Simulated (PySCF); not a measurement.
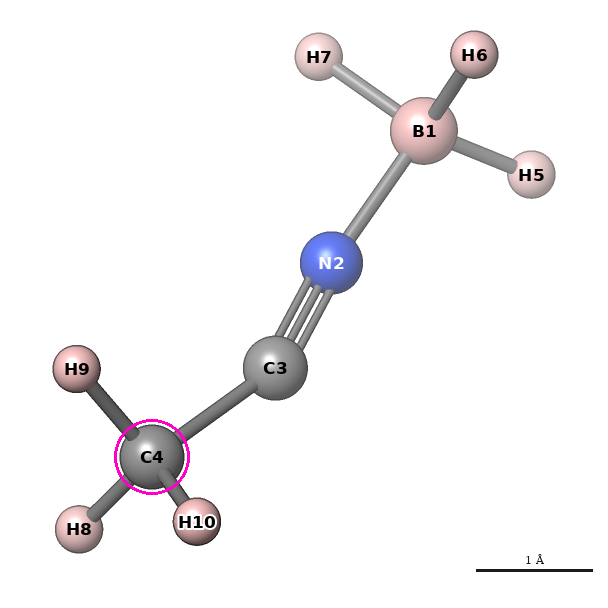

Orthographic view. Depth is shown by fading: the farther an atom, the more it takes the colour of the background. Geometry: a frame of a GFN2-xTB molecular-dynamics simulation, not a minimum.

Question: Name the neighbours of the circled atom.

Answer: The circled atom is C4; it is bonded to C3, H8, H9, H10.

Question: What is the shortest path along bonds from the circled atom to H6?

Answer: C4–C3–N2–B1–H6, 4 bonds; through space the two are 4.52 Å apart.

Question: Of B1 and H6, which is nearer the viewer?

Answer: H6; the bond to B1 points away from the viewer, so it looks shorter than its 1.29 Å.

Cost: the PBE0/pcSseg-1 NMR shielding run behind this (10 atoms in its input) took 13 s (wall time) on one thread (processor not recorded).
